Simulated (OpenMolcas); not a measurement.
**N2 (nitrogen): a chain of runs**

Wanted: the energy (UHF/STO-3G), then the energy (CASSCF(6,6)/STO-3G), then the energy (CASPT2(6,6)/STO-3G), then the energy (SC-NEVPT2(6,6)/STO-3G) of N2 (nitrogen). 

Program for the calculation: OpenMolcas 26.06.

3 further runs of the same task are left out: 3 that didn't finish.

### Step 1. The molecule

The species is N2 (2 atoms), meant as a singlet with charge 0. As SMILES, `N#N`. The N1–N2 distance was set to 1.634 Å, away from the relaxed value.

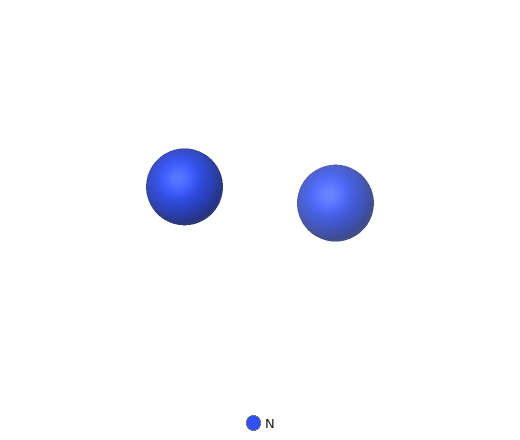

Viewed from a chosen angle; nitrogen blue.

### Step 2. The energy at UHF/STO-3G (run 1)

Contents of step1.inp:

```
* N2 Hartree-Fock
&GATEWAY
BasLib=$CurrDir
Coord
2
angstrom
N        0.930968      -0.300590       0.479583
N       -0.465500       0.150300      -0.239800
Basis=STO-3G
Group=NoSym
&SEWARD
&SCF
UHF
Scramble=0.25
PrOrbitals=1 1
```

The basis set STO-3G is read from a file made from the Basis Set Exchange's data (not shown).

On the command line:

```console
$ export MOLCAS_MEM=1860
$ pymolcas step1.inp > step1.log
```

Output:

```text
--- Start Module: gateway ---
[...]
--- Stop Module: gateway /rc=_RC_ALL_IS_WELL_ ---
--- Start Module: seward ---
[...]
      Basis functions           10
--- Stop Module: seward /rc=_RC_ALL_IS_WELL_ ---
[...]
--- Start Module: scf ---
[...]
       Convergence after  19 Iterations
[...]
::    Total SCF energy                               -107.4410759106
[...]
      Total spin, S                                     1.0424386232
[...]
      Total electronic charge=   14.000000
      Total            charge=   -0.000000
[...]
      Dipole Moment (debye):
      Origin of the operator (angstrom)=    0.2327   -0.0751    0.1199
                   X= -3.3512E-06               Y=  1.0786E-06               Z= -2.7737E-07           Total=  3.5314E-06
      Quadrupole Moment (debye*angstrom):
[...]
--- Stop Module: scf /rc=_RC_ALL_IS_WELL_ ---
[...]
```

It took 2.7 s on 1 thread of AMD EPYC 7R43 (Zen 3), shared host; peak memory 0.37 GiB.

### Step 3. The energy at CASSCF(6,6)/STO-3G (run 2)

Contents of step2.inp:

```
&GATEWAY
  BASLIB=$CurrDir
  COORD
  2
  angstrom
  N        0.930968      -0.300590       0.479583
  N       -0.465500       0.150300      -0.239800
  BASIS=STO-3G
  GROUP=NoSym

&SEWARD

&RASSCF
  FILEORB=$CurrDir/step1.UnaOrb
  SPIN=1
  NACTEL=6 0 0
  INACTIVE=4
  RAS2=6
  ORBLISTING=Nothing
  ORBAPPEAR=Compact
```

The basis set STO-3G is read from a file made from the Basis Set Exchange's data (not shown).

On the command line:

```console
$ export MOLCAS_MEM=1860
$ pymolcas step2.inp > step2.log
```

Output:

```text
--- Start Module: gateway ---
[...]
--- Stop Module: gateway /rc=_RC_ALL_IS_WELL_ ---
--- Start Module: seward ---
[...]
      Basis functions           10
--- Stop Module: seward /rc=_RC_ALL_IS_WELL_ ---
--- Start Module: rasscf ---
[...]
      Number of active orbitals                  6
[...]
      Spin quantum number                      0.0
[...]
      Active orbitals                            6
[...]
      Number of CSFs                           175
[...]
      Number of root(s) required                 1
[...]
      Convergence after  6 iterations
[...]
      printout of CI-coefficients larger than  0.05 for root  1
      energy=    -107.519941
      conf/sym  111111     Coeff  Weight
             1  222000  -0.77148 0.59517
            11  220200   0.30662 0.09401
            12  220ud0   0.06969 0.00486
            17  2ud200   0.06969 0.00486
            18  2udud0  -0.27179 0.07387
            19  2ud020  -0.06969 0.00486
[...]
      Natural orbitals and occupation numbers for root  1
      sym 1:   1.883615   1.583683   1.583683   0.416205   0.416205   0.116610
      ************************************************************************************************************************
      *                                                    Final results                                                     *
[...]
::    RASSCF root number  1 Total energy:   -107.51994084
[...]
      Total electronic charge=   14.000000
      Total            charge=   -0.000000
[...]
      Dipole Moment (debye):
      Origin of the operator (angstrom)=    0.2327   -0.0751    0.1199
                   X= -1.5904E-06               Y=  5.1298E-07               Z= -8.1162E-07           Total=  1.8578E-06
      Quadrupole Moment (debye*angstrom):
[...]
--- Stop Module: rasscf /rc=_RC_ALL_IS_WELL_ ---
[...]
```

Wall time 2.4 s (1 thread of AMD EPYC 7R43 (Zen 3), shared host); peak memory 0.37 GiB.

### Step 4. A single-point energy at CASPT2(6,6)/STO-3G (run 3)

Contents of step3.inp:

```
&GATEWAY
BasLib=$CurrDir
Coord
2
angstrom
N        0.930968      -0.300590       0.479583
N       -0.465500       0.150300      -0.239800
Basis=STO-3G
Group=NoSym
&SEWARD
&RASSCF
FileOrb=$CurrDir/step2.RasOrb
Spin=1
Nactel=6 0 0
Inactive=4
Ras2=6
OrbListing=Nothing
OrbAppear=Compact
&CASPT2
Imaginary=0.1
Frozen=2
```

The basis set STO-3G is read from a file made from the Basis Set Exchange's data (not shown).

On the command line:

```console
$ export MOLCAS_MEM=1860
$ pymolcas step3.inp > step3.log
```

Output:

```text
--- Start Module: gateway ---
[...]
--- Stop Module: gateway /rc=_RC_ALL_IS_WELL_ ---
[...]
      Basis functions           10
[...]
--- Start Module: rasscf ---
[...]
      Number of active orbitals                  6
[...]
      Spin quantum number                      0.0
[...]
      Active orbitals                            6
[...]
      Number of CSFs                           175
[...]
      Number of root(s) required                 1
[...]
      Convergence after  4 iterations
[...]
      printout of CI-coefficients larger than  0.05 for root  1
      energy=    -107.519941
      conf/sym  111111     Coeff  Weight
             1  222000  -0.77148 0.59517
            11  220200   0.31522 0.09936
            18  2udud0  -0.28899 0.08352
            26  u2du0d  -0.13796 0.01903
            31  202020   0.31522 0.09936
            39  ud20ud   0.13796 0.01903
[...]
      Natural orbitals and occupation numbers for root  1
      sym 1:   1.883615   1.583683   1.583683   0.416205   0.416205   0.116610
      ************************************************************************************************************************
      *                                                    Final results                                                     *
[...]
::    RASSCF root number  1 Total energy:   -107.51994084
[...]
      Total electronic charge=   14.000000
      Total            charge=   -0.000000
[...]
      Dipole Moment (debye):
      Origin of the operator (angstrom)=    0.2327   -0.0751    0.1199
                   X= -2.5835E-07               Y=  8.3994E-08               Z= -1.4026E-07           Total=  3.0573E-07
      Quadrupole Moment (debye*angstrom):
[...]
--- Stop Module: rasscf /rc=_RC_ALL_IS_WELL_ ---
--- Start Module: caspt2 ---
[...]
 ###    WARNING: User changed nr of frozen orbitals.                         ###
 ###############################################################################
[...]
      E2 (Variational):          -0.0069443651
      Total energy:            -107.5268852026
[...]
      Reference weight:           0.99621
[...]
::    CASPT2 Root  1     Total energy:   -107.52688520
[...]
--- Stop Module: caspt2 /rc=_RC_ALL_IS_WELL_ ---
[...]
```

Run time: 2.6 s. Hardware: 1 thread of AMD EPYC 7R43 (Zen 3), shared host; peak memory 0.36 GiB.

### Step 5. The energy at SC-NEVPT2(6,6)/STO-3G (run 4)

Contents of step4.inp:

```
>>> EXPORT MOLCAS_PRINT=2
&GATEWAY
BASLIB=$CurrDir
COORD
2
angstrom
N        0.930968      -0.300590       0.479583
N       -0.465500       0.150300      -0.239800
BASIS=STO-3G
GROUP=NoSym
&SEWARD
&RASSCF
FILEORB=$CurrDir/step2.RasOrb
SPIN=1
NACTEL=6 0 0
INACTIVE=4
RAS2=6
ORBLISTING=Nothing
ORBAPPEAR=Compact
&CASPT2
SC-NEVPT2
FROZEN=2
```

The basis set STO-3G is read from a file made from the Basis Set Exchange's data (not shown).

On the command line:

```console
$ export MOLCAS_MEM=1860
$ pymolcas step4.inp > step4.log
```

Output:

```text
--- Start Module: gateway ---
[...]
--- Stop Module: gateway /rc=_RC_ALL_IS_WELL_ ---
[...]
      Basis functions           10
[...]
--- Start Module: rasscf ---
[...]
      Number of active orbitals                  6
[...]
      Spin quantum number                      0.0
[...]
      Active orbitals                            6
[...]
      Number of CSFs                           175
[...]
      Number of root(s) required                 1
[...]
      Convergence after  4 iterations
[...]
      printout of CI-coefficients larger than  0.05 for root  1
      energy=    -107.519941
      conf/sym  111111     Coeff  Weight
             1  222000  -0.77148 0.59517
            11  220200   0.31522 0.09936
            18  2udud0  -0.28899 0.08352
            26  u2du0d  -0.13796 0.01903
            31  202020   0.31522 0.09936
            39  ud20ud   0.13796 0.01903
[...]
      Natural orbitals and occupation numbers for root  1
      sym 1:   1.883615   1.583683   1.583683   0.416205   0.416205   0.116610
      ************************************************************************************************************************
      *                                                    Final results                                                     *
[...]
::    RASSCF root number  1 Total energy:   -107.51994084
[...]
      Total electronic charge=   14.000000
      Total            charge=   -0.000000
[...]
      Dipole Moment (debye):
      Origin of the operator (angstrom)=    0.2327   -0.0751    0.1199
                   X= -2.5835E-07               Y=  8.3994E-08               Z= -1.4026E-07           Total=  3.0573E-07
      Quadrupole Moment (debye*angstrom):
[...]
--- Stop Module: rasscf /rc=_RC_ALL_IS_WELL_ ---
--- Start Module: caspt2 ---
[...]
 ###    WARNING: User changed nr of frozen orbitals.                         ###
 ###############################################################################
[...]
      E2 (Variational):          -0.0051623626
[...]
      E2 (Variational):          -0.0050995036
      Total energy:            -107.5250403411
[...]
      Reference weight:           0.99792
[...]
::    SC-NEVPT2 Root  1     Total energy:   -107.52504034
[...]
--- Stop Module: caspt2 /rc=_RC_ALL_IS_WELL_ ---
[...]
```

Run time: 2.6 s. Hardware: 1 thread of AMD EPYC 7R43 (Zen 3), shared host; peak memory 0.37 GiB.

### Step 6. What came out

```
                                                    quantity          value
                             run 1, UHF/STO-3G: total energy  -107.44108 Eh
                            run 1, UHF/STO-3G: dipole moment         0.00 D
                              run 1, UHF/STO-3G: HOMO energy      -11.20 eV
                              run 1, UHF/STO-3G: LUMO energy        8.95 eV
                            run 1, UHF/STO-3G: HOMO–LUMO gap       20.15 eV
                                     run 1, UHF/STO-3G: ⟨S²⟩          2.129
                     run 2, CASSCF(6,6)/STO-3G: total energy  -107.51994 Eh
   run 2, CASSCF(6,6)/STO-3G: dipole moment (CASSCF density)         0.00 D
                     run 3, CASPT2(6,6)/STO-3G: total energy  -107.52689 Eh
   run 3, CASPT2(6,6)/STO-3G: dipole moment (CASSCF density)         0.00 D
                  run 4, SC-NEVPT2(6,6)/STO-3G: total energy  -107.52504 Eh
run 4, SC-NEVPT2(6,6)/STO-3G: dipole moment (CASSCF density)         0.00 D
```

**Reading.** ⟨S²⟩ (run 1, UHF/STO-3G) is 2.13 where a pure singlet has 0.00: the reference is spin-contaminated.
